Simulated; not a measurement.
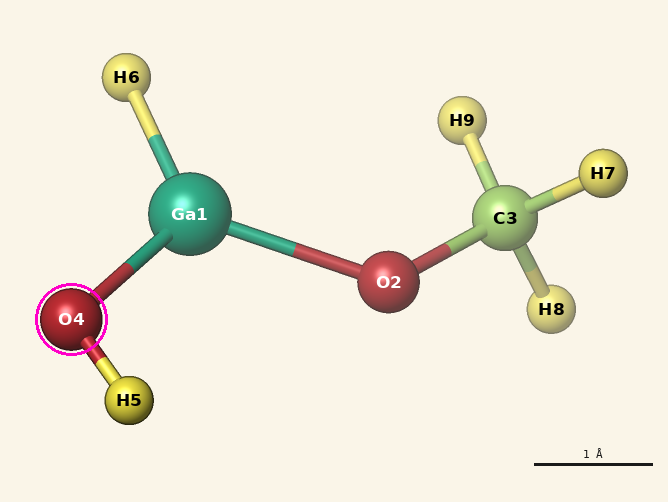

Orthographic view. Depth is shown by fading: the farther an atom, the more it takes the colour of the background. The geometry was computed by an optimisation with PBE0-D4/def2-TZVP.

Question: Which atoms are bonded to the circled atom?

Answer: The circled atom is O4; it is bonded to Ga1, H5.

Question: What is the shortest path along bonds from the circled atom to H8?

Answer: O4–Ga1–O2–C3–H8, 4 bonds; through space the two are 4.89 Å apart.

Question: Of Ga1 and O4, which is nearer the viewer?

Answer: O4; the bond to Ga1 points away from the viewer, so it looks shorter than its 1.78 Å.

Question: Which atom is nearest the viewer?

Answer: H5, 1.9 Å in front of the mean position.

The PBE0-D4/def2-TZVP run behind this (9 atoms in its input) took 28 s (wall time) on 4 threads (processor not recorded). The program was a development build.
